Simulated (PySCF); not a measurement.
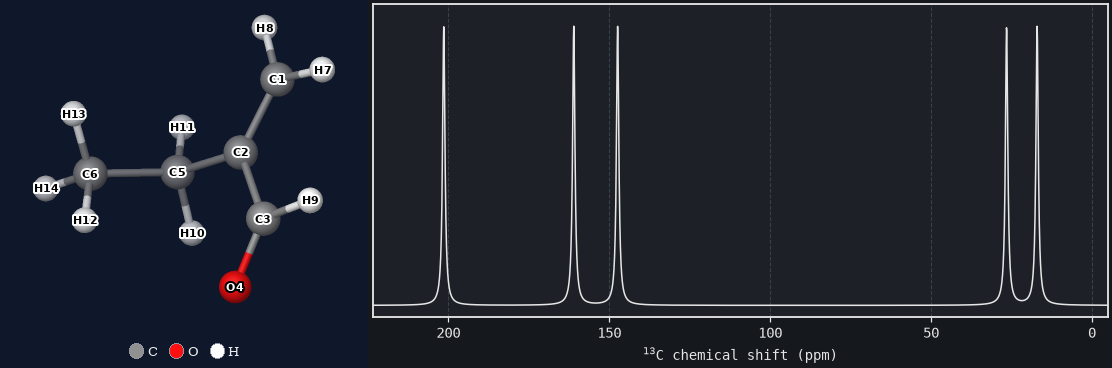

Spectrum and numbered structure of C₅H₈O (2-ethylacrolein), SMILES C=C(C=O)CC. GIAO shifts, PBE0/pcSseg-1 (IEF-PCM chloroform), PySCF 2.14.0, at a PBE0-D3(BJ)/def2-SVP geometry (no frequency check), against TMS for ¹³C computed at the same level. fully decoupled, line heights follow the number of nuclei, widths are arbitrary (no quadrupolar broadening); values of one conformer, averaged over nuclei that symmetry or rotation about single bonds exchange, these motions taken as fast; other conformers aren't averaged in.

Question: Which atoms give which ¹³C line?

Answer:
| δ (ppm) | nuclei | atoms |
| --- | --- | --- |
| 201.4 | 1 | C3 |
| 161.0 | 1 | C2 |
| 147.4 | 1 | C1 |
| 26.5 | 1 | C5 |
| 17.1 | 1 | C6 |

Run time: the PBE0/pcSseg-1 NMR shielding run behind this (14 atoms in its input) took 22 s (wall time) on one thread of Arm Neoverse N1, with a peak memory of 0.8 GiB. The host was shared with other jobs, which can slow a run.
